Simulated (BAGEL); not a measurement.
# UHF/3-21G (density fitting with qzvpp-jkfit) run of BNH3O2 (SMILES NB([O])O)

Aim: the vertical electron affinity of BNH3O2 at UHF/3-21G (density fitting with qzvpp-jkfit), from 2 runs. 

The results are computed with BAGEL 1.2.2.

3 further runs of the same task are left out: 3 that didn't finish.

### 1 The system as given

The species is BNH3O2 (7 atoms), meant as a doublet with charge 0. As SMILES, `NB([O])O`. The shape is that of a GFN2-xTB optimisation. This is one conformer, not always the lowest.

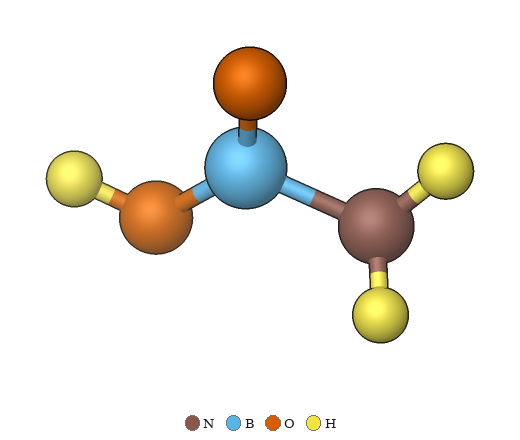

The structure, seen from a chosen angle (nitrogen brown, boron blue, oxygen orange, hydrogen yellow).

### 2 A single-point energy at UHF/3-21G (density fitting with qzvpp-jkfit)

hf.json

```json
{ "bagel" : [

{
  "title" : "molecule",
  "basis" : "3-21g",
  "df_basis" : "qzvpp-jkfit",
  "angstrom" : true,
  "geometry" : [
    { "atom" : "N", "xyz" : [   -0.801780,    0.766820,    0.099020 ] },
    { "atom" : "B", "xyz" : [    0.172390,   -0.379600,    0.041570 ] },
    { "atom" : "O", "xyz" : [    0.293310,   -0.814520,    1.247550 ] },
    { "atom" : "O", "xyz" : [    0.744180,   -0.638140,   -1.152780 ] },
    { "atom" : "H", "xyz" : [   -0.367810,    1.675200,    0.000740 ] },
    { "atom" : "H", "xyz" : [   -1.411270,    0.750420,    0.904460 ] },
    { "atom" : "H", "xyz" : [    1.370990,   -1.360190,   -1.140560 ] }
  ]
},
{ "title" : "uhf", "nopen" : 1 },
{ "title" : "print", "file" : "orbitals.molden", "orbitals" : true }

]}
```

Launch:

```sh
$ BAGEL_NUM_THREADS=1 BAGEL hf.json > hf.out
```

Standard output:

```text
* using 1 threads per process

  ===============================================================
  ===============================================================

  *** Geometry ***

  { "atom" : "N", "xyz" : [     -1.515145,      1.449080,      0.187121 ] },
  { "atom" : "B", "xyz" : [      0.325770,     -0.717340,      0.078556 ] },
  { "atom" : "O", "xyz" : [      0.554276,     -1.539220,      2.357528 ] },
  { "atom" : "O", "xyz" : [      1.406296,     -1.205910,     -2.178438 ] },
  { "atom" : "H", "xyz" : [     -0.695060,      3.165669,      0.001398 ] },
  { "atom" : "H", "xyz" : [     -2.666914,      1.418088,      1.709182 ] },
  { "atom" : "H", "xyz" : [      2.590796,     -2.570387,     -2.155346 ] },

  Number of auxiliary basis functions:      360

  Since a DF basis is specified, we compute 2- and 3-index integrals:
    o Being stored without compression. Storage requirement is 0.005 GB

  Number of basis functions:       42
  Number of electrons      :       31

    * METHOD: MOLECULE                             0.07

  *** Open-shell HF ***

  === Nuclear Repulsion ===
   108.6426610902

      * DIIS with orbital gradients will be used.

  === UHF iteration (3-21g) ===
      0       -229.16160777          0.07598506           0.02
      1       -229.29182210          0.05373441           0.02
      2       -229.32971304          0.03985743           0.02
      3       -229.38196961          0.00525403           0.02
      4       -229.38468540          0.00347527           0.02
      5       -229.38853677          0.00365969           0.02
      6       -229.39047012          0.00367601           0.02
      7       -229.38638999          0.00356866           0.02
      8       -229.36867793          0.00681871           0.02
      9       -229.38011067          0.00412664           0.02
     10       -229.38459877          0.00446628           0.02
     11       -229.37918305          0.00473403           0.02
     12       -229.37306237          0.00646917           0.02
     13       -229.38546847          0.00371620           0.02
     14       -229.37681011          0.00376441           0.02
     15       -229.36878183          0.00605864           0.02
     16       -229.37981508          0.00445267           0.02
     17       -229.38033209          0.00434545           0.02
     18       -229.37039176          0.00486746           0.02
     19       -229.38373574          0.00360814           0.02
     20       -229.38926865          0.00372400           0.02
     21       -229.38765176          0.00326892           0.02
     22       -229.38531364          0.00357732           0.02
     23       -229.38484962          0.00368062           0.02
     24       -229.38308245          0.00319995           0.02
     25       -229.38521595          0.00311624           0.02
     26       -229.38933455          0.00308787           0.02
[... 26 lines of this table left out ...]
     53       -229.40895562          0.00000073           0.02
     54       -229.40895562          0.00000059           0.02
     55       -229.40895562          0.00000041           0.02
     56       -229.40895562          0.00000021           0.02
     57       -229.40895562          0.00000015           0.02
     58       -229.40895562          0.00000012           0.02
     59       -229.40895562          0.00000009           0.02
     60       -229.40895562          0.00000005           0.02
     61       -229.40895562          0.00000004           0.02
     62       -229.40895562          0.00000003           0.02
     63       -229.40895562          0.00000002           0.02
     64       -229.40895562          0.00000001           0.02
     65       -229.40895562          0.00000001           0.02
    * SCF iteration converged.

    * S^2 (UHF) is 0.7610

    * Permanent dipole moment:
           (   -0.567609,     0.171184,    -0.287820) a.u.

    * METHOD: UHF                                  1.49

    * METHOD: PRINT                                0.00

  ===============================================================
```

Run time: 1.7 s. Hardware: 1 thread of Arm Neoverse V2, shared host.

### 3 The singlet anion, same level

input.json

```json
{ "bagel": [

{
  "title": "molecule",
  "basis": "3-21g",
  "df_basis": "qzvpp-jkfit",
  "angstrom": "true",
  "geometry": [
    { "atom": "N", "xyz": [      -0.801780,       0.766820,       0.099020 ] },
    { "atom": "B", "xyz": [       0.172390,      -0.379600,       0.041570 ] },
    { "atom": "O", "xyz": [       0.293310,      -0.814520,       1.247550 ] },
    { "atom": "O", "xyz": [       0.744180,      -0.638140,      -1.152780 ] },
    { "atom": "H", "xyz": [      -0.367810,       1.675200,       0.000740 ] },
    { "atom": "H", "xyz": [      -1.411270,       0.750420,       0.904460 ] },
    { "atom": "H", "xyz": [       1.370990,      -1.360190,      -1.140560 ] }
  ]
},

{
  "title": "hf",
  "charge": -1
},

{
  "title": "print",
  "file": "orbitals.molden",
  "orbitals": "true"
}

]}
```

Launch:

```sh
$ BAGEL_NUM_THREADS=1 BAGEL input.json > input.out
```

Standard output:

```text
* using 1 threads per process

  ===============================================================
  ===============================================================

  *** Geometry ***

  { "atom" : "N", "xyz" : [     -1.515145,      1.449080,      0.187121 ] },
  { "atom" : "B", "xyz" : [      0.325770,     -0.717340,      0.078556 ] },
  { "atom" : "O", "xyz" : [      0.554276,     -1.539220,      2.357528 ] },
  { "atom" : "O", "xyz" : [      1.406296,     -1.205910,     -2.178438 ] },
  { "atom" : "H", "xyz" : [     -0.695060,      3.165669,      0.001398 ] },
  { "atom" : "H", "xyz" : [     -2.666914,      1.418088,      1.709182 ] },
  { "atom" : "H", "xyz" : [      2.590796,     -2.570387,     -2.155346 ] },

  Number of auxiliary basis functions:      360

  Since a DF basis is specified, we compute 2- and 3-index integrals:
    o Being stored without compression. Storage requirement is 0.005 GB

  Number of basis functions:       42
  Number of electrons      :       31

    * METHOD: MOLECULE                             0.07

  *** RHF ***

  === Nuclear Repulsion ===
   108.6426610902

      * DIIS with orbital gradients will be used.

  === RHF iteration (3-21g) ===
      0       -229.09744300          0.04725194           0.01
      1       -229.31655017          0.02660808           0.01
      2       -229.39900309          0.00297071           0.01
      3       -229.40057108          0.00155269           0.01
      4       -229.40094779          0.00024381           0.01
      5       -229.40097608          0.00008390           0.01
      6       -229.40097894          0.00003926           0.01
      7       -229.40097953          0.00001231           0.01
      8       -229.40097959          0.00000452           0.01
      9       -229.40097960          0.00000136           0.01
     10       -229.40097960          0.00000039           0.01
     11       -229.40097960          0.00000017           0.01
     12       -229.40097960          0.00000006           0.01
     13       -229.40097960          0.00000003           0.01
     14       -229.40097960          0.00000001           0.01
     15       -229.40097960          0.00000001           0.01
    * SCF iteration converged.

    * Permanent dipole moment:
           (   -0.433235,    -0.258991,     0.778112) a.u.

    * METHOD: HF                                   0.23

    * METHOD: PRINT                                0.00

  ===============================================================
```

Run time: 0.46 s. Hardware: 1 thread of Arm Neoverse V2, shared host.

### 4 Outcome

At UHF/3-21G (density fitting with qzvpp-jkfit):

```
                                                            quantity          value
                                        doublet BNH3O2: total energy  -229.40896 Eh
                                       doublet BNH3O2: dipole moment         1.68 D
                                                doublet BNH3O2: ⟨S²⟩          0.761
                                         singlet anion: total energy  -229.40098 Eh
                                          singlet anion: HOMO energy       -2.08 eV
                                          singlet anion: LUMO energy       12.66 eV
singlet anion: HOMO–LUMO gap (to an unbound level, set by the basis)       14.74 eV
                   vertical electron affinity (to the singlet anion)      -0.217 eV
```

In words: The anion lies 0.22 eV (5.0 kcal/mol) above the neutral: the electron isn't bound at this level, and such a value depends on the basis. Without diffuse functions anions come out too high. Hartree–Fock misses the correlation that binds many anions.
